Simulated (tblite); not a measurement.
## Geometry relaxation of C₄H₆F₂

The run: geometry relaxation of C₄H₆F₂, SMILES FC1(F)CCC1. Method and program: GFN2-xTB geometry optimisation, gas phase (tblite 0.8.0).

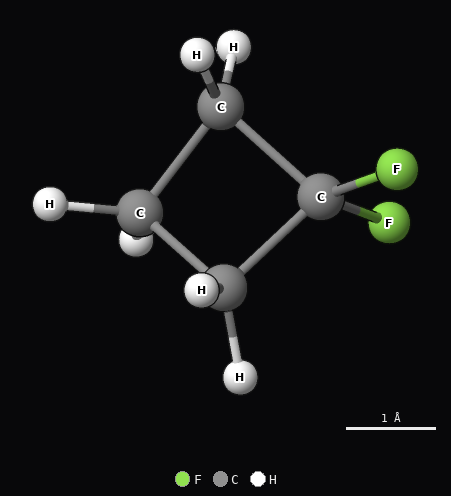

The starting structure (ball-and-stick view, seen at a tilt). Bond lengths as drawn: C–C 1.54 to 1.55 Å, C–F 1.36 to 1.37 Å and C–H 1.09 to 1.10 Å.

## Results in brief

- outcome: converged
- total energy: −573.7324 eV
- hardware: 1 CPU thread, shared host
- peak memory: 0.18 GiB

## The input
```
{"job": {"xc": "GFN2-xTB", "basis": "xTB", "kind": "relax"}, "charge": 0, "multiplicity": 1}
F      2.223800    -0.072000    -0.220700
C      0.987400    -0.019100     0.342600
F      1.193400    -0.010600     1.694900
C      0.032800     1.068700    -0.201500
C     -1.103800     0.029600    -0.052800
C     -0.034200    -1.068200    -0.160200
H      0.250500     1.364100    -1.228200
H     -0.063700     1.960300     0.430700
H     -1.844000     0.036800    -0.857100
H     -1.617800     0.061400     0.913400
H     -0.187500    -1.934900     0.489400
H      0.164300    -1.416800    -1.176600
```

The first line tells a small driver script what to run in tblite; the rest is the geometry in Å.

Command:
```bash
OMP_NUM_THREADS=1 python <driver script> task.json out
```

## Output
```
step      E/eV     max force
  0    -573.56580    1.340
  1    -573.62126    0.615
  2    -573.65096    0.417
  3    -573.66716    0.184
  4    -573.66927    0.153
  5    -573.67174    0.123
  6    -573.67342    0.123
  7    -573.67526    0.106
  8    -573.67685    0.112
  9    -573.67842    0.118
 10    -573.67984    0.113
 11    -573.68156    0.164
 12    -573.68422    0.187
 13    -573.68901    0.179
 14    -573.69644    0.268
 15    -573.70234    0.222
 16    -573.70595    0.174
 17    -573.71077    0.149
 18    -573.71378    0.181
 19    -573.71725    0.163
 20    -573.72077    0.125
 21    -573.72407    0.111
 22    -573.72679    0.096
 23    -573.72861    0.096
 24    -573.72957    0.138
 25    -573.73008    0.116
 26    -573.73122    0.059
 27    -573.73161    0.041
 28    -573.73209    0.056
 29    -573.73221    0.032
 30    -573.73232    0.023
 31    -573.73238    0.016
 32    -573.73240    0.010
 33    -573.73241    0.005
 34    -573.73241    0.004
 35    -573.73241    0.003
 36    -573.73242    0.004
 37    -573.73242    0.003
```

## Trajectory as extended XYZ (Å, eV, eV/Å), 9 of the 12 frames kept, from step=0 to step=37
```
12
Properties=species:S:1:pos:R:3:forces:R:3 step=0 energy=-573.56580
F     2.2238   -0.0720   -0.2207    0.0180   0.0230   0.1530
C     0.9874   -0.0191    0.3426   -0.2300  -0.1550  -0.9650
F     1.1934   -0.0106    1.6949   -0.2240   0.0460  -0.6660
C     0.0328    1.0687   -0.2015   -0.2100   0.3230   1.2830
C    -1.1038    0.0296   -0.0528   -0.0470   0.1660  -0.9810
C    -0.0342   -1.0682   -0.1602   -0.0440  -0.4060   1.0610
H     0.2505    1.3641   -1.2282    0.0410  -0.2450   0.2130
H    -0.0637    1.9603    0.4307    0.1260  -0.1200  -0.1930
H    -1.8440    0.0368   -0.8571    0.0280   0.0060   0.1630
H    -1.6178    0.0614    0.9134    0.3220   0.0040  -0.2280
H    -0.1875   -1.9349    0.4894    0.1570   0.0600  -0.0710
H     0.1643   -1.4168   -1.1766    0.0630   0.2990   0.2300
12
Properties=species:S:1:pos:R:3:forces:R:3 step=3 energy=-573.66716
F     2.2246   -0.0709   -0.2183    0.0070  -0.0070  -0.1790
C     0.9770   -0.0250    0.3069    0.0120   0.0390   0.1070
F     1.1790   -0.0084    1.6530   -0.0580   0.0020   0.0110
C     0.0259    1.0737   -0.1692   -0.0160   0.0030  -0.1100
C    -1.1023    0.0339   -0.0787   -0.0390  -0.0660   0.0300
C    -0.0388   -1.0771   -0.1332   -0.0820   0.0010  -0.0900
H     0.2507    1.3474   -1.1991    0.0280  -0.0020   0.0520
H    -0.0567    1.9681    0.4353    0.0640   0.0460   0.1570
H    -1.8502    0.0381   -0.8613   -0.0370   0.0220  -0.1380
H    -1.5964    0.0618    0.8908    0.0100   0.0140  -0.0210
H    -0.1790   -1.9442    0.4999    0.0750  -0.0450   0.1620
H     0.1672   -1.3980   -1.1522    0.0350  -0.0060   0.0190
12
Properties=species:S:1:pos:R:3:forces:R:3 step=10 energy=-573.67984
F     2.1983   -0.0710   -0.2602    0.1130  -0.0050  -0.0070
C     0.9671   -0.0249    0.3026    0.0530   0.0200   0.0180
F     1.1783   -0.0077    1.6475    0.0760  -0.0080  -0.0600
C     0.0204    1.0754   -0.1638   -0.0010   0.0000  -0.0430
C    -1.1106    0.0325   -0.0910    0.0150  -0.0260   0.0280
C    -0.0439   -1.0806   -0.1278   -0.0520   0.0150  -0.0340
H     0.2608    1.3613   -1.1865   -0.0280   0.0480   0.0590
H    -0.0379    1.9523    0.4716   -0.0540   0.0430   0.0380
H    -1.8445    0.0428   -0.8908    0.0190  -0.0090  -0.0160
H    -1.6100    0.0643    0.8759   -0.0500  -0.0040  -0.0720
H    -0.1537   -1.9311    0.5366   -0.0620  -0.0280   0.0320
H     0.1769   -1.4139   -1.1402   -0.0290  -0.0460   0.0560
12
Properties=species:S:1:pos:R:3:forces:R:3 step=13 energy=-573.68901
F     2.1886   -0.0717   -0.2955    0.1420  -0.0090  -0.0890
C     0.9682   -0.0243    0.2902    0.1300  -0.0240  -0.0500
F     1.2157   -0.0101    1.6245    0.0530   0.0030   0.1160
C     0.0179    1.0768   -0.1558   -0.0150   0.0790   0.1320
C    -1.1108    0.0331   -0.1015   -0.0770   0.0010  -0.0890
C    -0.0506   -1.0795   -0.1188    0.0950  -0.1060   0.1080
H     0.2614    1.4022   -1.1614   -0.0370   0.0370  -0.0740
H    -0.0394    1.9300    0.5101   -0.0750   0.0970   0.0500
H    -1.8215    0.0431   -0.9173   -0.0490  -0.0100  -0.1650
H    -1.6537    0.0643    0.8381    0.0080   0.0090   0.0730
H    -0.1497   -1.9086    0.5724   -0.1240  -0.0660   0.0770
H     0.1751   -1.4561   -1.1110   -0.0520  -0.0120  -0.0880
12
Properties=species:S:1:pos:R:3:forces:R:3 step=20 energy=-573.72077
F     2.1553   -0.0725   -0.4499   -0.0460   0.0040   0.0240
C     0.9965   -0.0265    0.2578   -0.0280   0.0060  -0.0040
F     1.3756   -0.0162    1.5669    0.0160  -0.0070  -0.1220
C     0.0116    1.0871   -0.1020   -0.0250   0.0300  -0.0490
C    -1.1095    0.0298   -0.1611   -0.0190   0.0120   0.0700
C    -0.0529   -1.0910   -0.0673   -0.0690   0.0050  -0.0300
H     0.2335    1.5396   -1.0668    0.0610  -0.0440   0.0460
H    -0.0794    1.8673    0.6508   -0.0270  -0.0430  -0.0040
H    -1.7185    0.0353   -1.0646    0.0900  -0.0080   0.0870
H    -1.7579    0.0655    0.7126   -0.0020  -0.0130  -0.0620
H    -0.1917   -1.8332    0.7164   -0.0120   0.0240  -0.0510
H     0.1387   -1.5857   -1.0188    0.0620   0.0350   0.0960
12
Properties=species:S:1:pos:R:3:forces:R:3 step=23 energy=-573.72861
F     2.1034   -0.0718   -0.5630   -0.0500  -0.0110  -0.0400
C     1.0006   -0.0274    0.2300    0.0570   0.0160  -0.0060
F     1.4906   -0.0213    1.5002   -0.0390  -0.0050  -0.0320
C     0.0020    1.0936   -0.0664    0.0100   0.0000   0.0330
C    -1.1067    0.0311   -0.1988   -0.0380  -0.0130   0.0040
C    -0.0669   -1.0934   -0.0308    0.0880   0.0040   0.0380
H     0.2271    1.6309   -0.9861    0.0330  -0.0530   0.0580
H    -0.1049    1.8025    0.7537   -0.0170  -0.0470  -0.0610
H    -1.6235    0.0296   -1.1552   -0.0050   0.0100   0.0320
H    -1.8343    0.0646    0.6076   -0.0280   0.0110  -0.0220
H    -0.2130   -1.7650    0.8141   -0.0290   0.0350  -0.0670
H     0.1269   -1.6741   -0.9313    0.0200   0.0530   0.0630
12
Properties=species:S:1:pos:R:3:forces:R:3 step=26 energy=-573.73122
F     2.0685   -0.0718   -0.6252   -0.0050  -0.0070  -0.0580
C     1.0033   -0.0268    0.2161    0.0330   0.0070   0.0150
F     1.5472   -0.0240    1.4618    0.0020   0.0060   0.0440
C    -0.0030    1.0947   -0.0457    0.0130  -0.0320   0.0020
C    -1.1051    0.0308   -0.2179    0.0190  -0.0180   0.0000
C    -0.0700   -1.0920   -0.0092    0.0230   0.0150   0.0060
H     0.2269    1.6706   -0.9392    0.0080  -0.0220   0.0250
H    -0.1206    1.7649    0.8021   -0.0150   0.0040  -0.0120
H    -1.5711    0.0269   -1.1987   -0.0420   0.0100   0.0040
H    -1.8710    0.0647    0.5515   -0.0320   0.0110  -0.0200
H    -0.2275   -1.7267    0.8591   -0.0150   0.0070   0.0000
H     0.1235   -1.7121   -0.8807    0.0120   0.0200  -0.0060
12
Properties=species:S:1:pos:R:3:forces:R:3 step=33 energy=-573.73241
F     2.0355   -0.0725   -0.6809   -0.0020  -0.0040   0.0020
C     1.0079   -0.0273    0.2076    0.0000   0.0040   0.0010
F     1.6001   -0.0249    1.4311    0.0040  -0.0010  -0.0010
C    -0.0058    1.0931   -0.0267   -0.0030   0.0000   0.0000
C    -1.1014    0.0295   -0.2356   -0.0030  -0.0020  -0.0030
C    -0.0723   -1.0913    0.0094    0.0020   0.0030   0.0020
H     0.2268    1.7017   -0.8967    0.0020  -0.0020   0.0000
H    -0.1366    1.7331    0.8421   -0.0010  -0.0010   0.0000
H    -1.5311    0.0257   -1.2335   -0.0010   0.0020  -0.0050
H    -1.9025    0.0659    0.4974   -0.0010   0.0010   0.0050
H    -0.2413   -1.6924    0.8992    0.0010  -0.0010  -0.0030
H     0.1222   -1.7415   -0.8396    0.0000   0.0020   0.0020
12
Properties=species:S:1:pos:R:3:forces:R:3 step=37 energy=-573.73242
F     2.0360   -0.0729   -0.6794    0.0010   0.0000  -0.0020
C     1.0077   -0.0271    0.2083   -0.0010  -0.0020   0.0000
F     1.5995   -0.0249    1.4320    0.0000   0.0010   0.0010
C    -0.0060    1.0930   -0.0271    0.0010   0.0000   0.0010
C    -1.1018    0.0295   -0.2353    0.0010   0.0020   0.0010
C    -0.0722   -1.0910    0.0091   -0.0020  -0.0010   0.0000
H     0.2272    1.7004   -0.8978    0.0010   0.0010  -0.0020
H    -0.1367    1.7339    0.8409   -0.0020   0.0010   0.0010
H    -1.5325    0.0260   -1.2329    0.0000   0.0000   0.0000
H    -1.9017    0.0660    0.4990   -0.0010   0.0000   0.0000
H    -0.2409   -1.6934    0.8978   -0.0010  -0.0020   0.0010
H     0.1226   -1.7402   -0.8405    0.0020   0.0000  -0.0020
```

Time and hardware: the GFN2-xTB geometry optimisation behind this (12 atoms in its input) needed 0.25 s on one thread of Arm Neoverse N1. The machine was shared with other jobs.
